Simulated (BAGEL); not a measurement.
**GeNH4Cl (SMILES [NH2][GeH2][Cl]) at HF/cc-pVDZ (density fitting with qzvpp-jkfit)**

Aim: the energy change on altering one bond length of GeNH4Cl at HF/cc-pVDZ (density fitting with qzvpp-jkfit), from 2 runs. 

Program for the calculation: BAGEL 1.2.2.

2 further runs of the same task are left out: 1 that didn't finish, 1 set aside as unsound or not needed.

## Step 1: The system as given

GeNH4Cl: 7 atoms, total charge 0, spin state singlet. As SMILES, `[NH2][GeH2][Cl]`. The shape is that of a PBE0-D4/def2-TZVP optimisation. This is one conformer, not always the lowest.

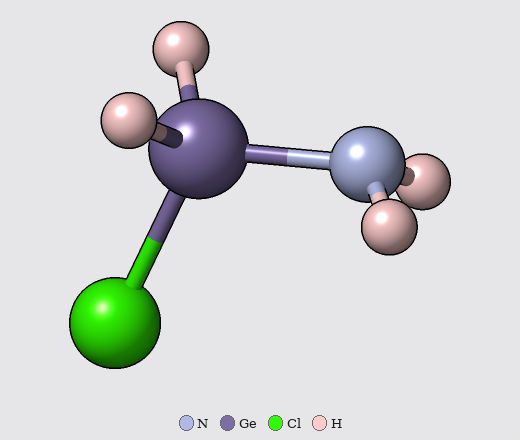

Viewed from a chosen angle; nitrogen light blue, germanium purple, chlorine green, hydrogen pink.

## Step 2: The energy at HF/cc-pVDZ (density fitting with qzvpp-jkfit)

Input file calc.json:

```json
{ "bagel": [

{
  "title": "molecule",
  "basis": "cc-pvdz.json",
  "df_basis": "qzvpp-jkfit",
  "angstrom": true,
  "geometry": [
    { "atom": "N", "xyz": [   -0.792900,    0.515500,   -0.722700 ] },
    { "atom": "Ge", "xyz": [    0.579900,    0.003300,    0.353200 ] },
    { "atom": "Cl", "xyz": [    0.394500,   -2.054600,    1.034500 ] },
    { "atom": "H", "xyz": [   -1.700900,    0.526800,   -0.279600 ] },
    { "atom": "H", "xyz": [   -0.858900,    0.014700,   -1.597700 ] },
    { "atom": "H", "xyz": [    0.559300,    0.864900,    1.617200 ] },
    { "atom": "H", "xyz": [    1.880200,    0.061300,   -0.450600 ] }
  ]
},
{
  "title": "hf"
},
{
  "title": "print",
  "file": "orbitals.molden",
  "orbitals": true
}

]}
```

The basis set cc-pVDZ is read from a file made from the Basis Set Exchange's data (not shown).

Command:

```console
BAGEL_NUM_THREADS=1 BAGEL calc.json > calc.out
```

Standard output:

```text
* using 1 threads per process

  ===============================================================
  ===============================================================

  *** Geometry ***

  { "atom" : "N", "xyz" : [     -1.498364,      0.974154,     -1.365705 ] },
  { "atom" : "Ge", "xyz" : [      1.095852,      0.006236,      0.667451 ] },
  { "atom" : "Cl", "xyz" : [      0.745497,     -3.882631,      1.954922 ] },
  { "atom" : "H", "xyz" : [     -3.214235,      0.995508,     -0.528367 ] },
  { "atom" : "H", "xyz" : [     -1.623086,      0.027779,     -3.019215 ] },
  { "atom" : "H", "xyz" : [      1.056924,      1.634424,      3.056065 ] },
  { "atom" : "H", "xyz" : [      3.553063,      0.115840,     -0.851511 ] },

  Number of auxiliary basis functions:      543

  Since a DF basis is specified, we compute 2- and 3-index integrals:
    o Being stored without compression. Storage requirement is 0.027 GB

  Number of basis functions:       79
  Number of electrons      :       60

    * METHOD: MOLECULE                             0.26

  *** RHF ***

  === Nuclear Repulsion ===
   274.8234797802

      * DIIS with orbital gradients will be used.

  === RHF iteration (cc-pvdz.json) ===
      0      -2591.48771264          0.01633867           0.08
      1      -2591.61771860          0.01050448           0.08
      2      -2591.67372230          0.00112478           0.08
      3      -2591.67475954          0.00027880           0.08
      4      -2591.67484995          0.00007405           0.08
      5      -2591.67485542          0.00001963           0.08
      6      -2591.67485603          0.00000594           0.08
      7      -2591.67485609          0.00000185           0.08
      8      -2591.67485609          0.00000065           0.08
      9      -2591.67485609          0.00000020           0.08
     10      -2591.67485609          0.00000007           0.08
     11      -2591.67485609          0.00000003           0.08
     12      -2591.67485609          0.00000001           0.08
    * SCF iteration converged.

    * Permanent dipole moment:
           (    0.248524,    -0.591863,     0.388875) a.u.

    * METHOD: HF                                   1.25

    * METHOD: PRINT                                0.01

  ===============================================================
```

Run time: 1.7 s. Hardware: 1 thread of Arm Neoverse V2, shared host; peak memory 0.13 GiB.

## Step 3: The distorted shape, same level

Input file calc.json:

```json
{ "bagel": [

{
  "title": "molecule",
  "basis": "cc-pvdz.json",
  "df_basis": "qzvpp-jkfit",
  "angstrom": true,
  "geometry": [
    { "atom": "N", "xyz": [   -1.443071,    0.486499,   -0.320787 ] },
    { "atom": "Ge", "xyz": [   -0.070271,   -0.025701,    0.755113 ] },
    { "atom": "Cl", "xyz": [   -0.255671,   -2.083601,    1.436413 ] },
    { "atom": "H", "xyz": [   -2.351071,    0.497799,    0.122313 ] },
    { "atom": "H", "xyz": [   -1.509071,   -0.014301,   -1.195787 ] },
    { "atom": "H", "xyz": [   -0.090871,    0.835899,    2.019113 ] },
    { "atom": "H", "xyz": [    1.880200,    0.061300,   -0.450600 ] }
  ]
},
{ "title": "hf" },
{ "title": "print", "file": "orbitals.molden", "orbitals": true }

]}
```

The basis set cc-pVDZ is read from a file made from the Basis Set Exchange's data (not shown).

Command:

```console
BAGEL_NUM_THREADS=1 BAGEL calc.json > calc.out
```

Standard output:

```text
* using 1 threads per process

  ===============================================================
  ===============================================================

  *** Geometry ***

  { "atom" : "N", "xyz" : [     -2.727009,      0.919350,     -0.606200 ] },
  { "atom" : "Ge", "xyz" : [     -0.132793,     -0.048568,      1.426957 ] },
  { "atom" : "Cl", "xyz" : [     -0.483148,     -3.937435,      2.714427 ] },
  { "atom" : "H", "xyz" : [     -4.442880,      0.940704,      0.231138 ] },
  { "atom" : "H", "xyz" : [     -2.851731,     -0.027025,     -2.259710 ] },
  { "atom" : "H", "xyz" : [     -0.171721,      1.579620,      3.815571 ] },
  { "atom" : "H", "xyz" : [      3.553063,      0.115840,     -0.851511 ] },

  Number of auxiliary basis functions:      543

  Since a DF basis is specified, we compute 2- and 3-index integrals:
    o Being stored without compression. Storage requirement is 0.027 GB

  Number of basis functions:       79
  Number of electrons      :       60

    * METHOD: MOLECULE                             0.26

  *** RHF ***

  === Nuclear Repulsion ===
   270.2928112203

      * DIIS with orbital gradients will be used.

  === RHF iteration (cc-pvdz.json) ===
      0      -2591.40015022          0.01633546           0.08
      1      -2591.53021843          0.01068877           0.08
      2      -2591.58870152          0.00113323           0.08
      3      -2591.58990891          0.00031780           0.08
      4      -2591.59002498          0.00008639           0.08
      5      -2591.59003382          0.00002500           0.08
      6      -2591.59003490          0.00000769           0.08
      7      -2591.59003499          0.00000235           0.08
      8      -2591.59003500          0.00000088           0.08
      9      -2591.59003500          0.00000026           0.08
     10      -2591.59003500          0.00000010           0.08
     11      -2591.59003500          0.00000004           0.08
     12      -2591.59003500          0.00000001           0.08
     13      -2591.59003500          0.00000000           0.08
    * SCF iteration converged.

    * Permanent dipole moment:
           (    0.756068,    -0.501908,     0.087607) a.u.

    * METHOD: HF                                   1.29

    * METHOD: PRINT                                0.01

  ===============================================================
```

Run time: 1.7 s. Hardware: 1 thread of Arm Neoverse V2, shared host; peak memory 0.13 GiB.

## Step 4: What came out

Level: HF/cc-pVDZ (density fitting with qzvpp-jkfit).

| quantity | value |
| --- | --- |
| first shape: total energy | -2591.67486 Eh |
| first shape: dipole moment | 1.91 D |
| first shape: HOMO energy | -11.33 eV |
| first shape: LUMO energy | 4.08 eV |
| first shape: HOMO–LUMO gap | 15.42 eV |
| distorted shape: total energy | -2591.59004 Eh |
| distorted shape: dipole moment | 2.32 D |
| distorted shape: HOMO energy | -10.37 eV |
| distorted shape: LUMO energy | 1.44 eV |
| distorted shape: HOMO–LUMO gap | 11.81 eV |
| energy change with the Ge2–H7 bond stretched from 1.530 to 2.295 Å | 2.308 eV |

**Reading.** With the Ge2–H7 bond stretched from 1.530 to 2.295 Å the energy rises by 2.31 eV (223 kJ/mol). The first shape isn't relaxed at this level, so the change isn't measured from a minimum.
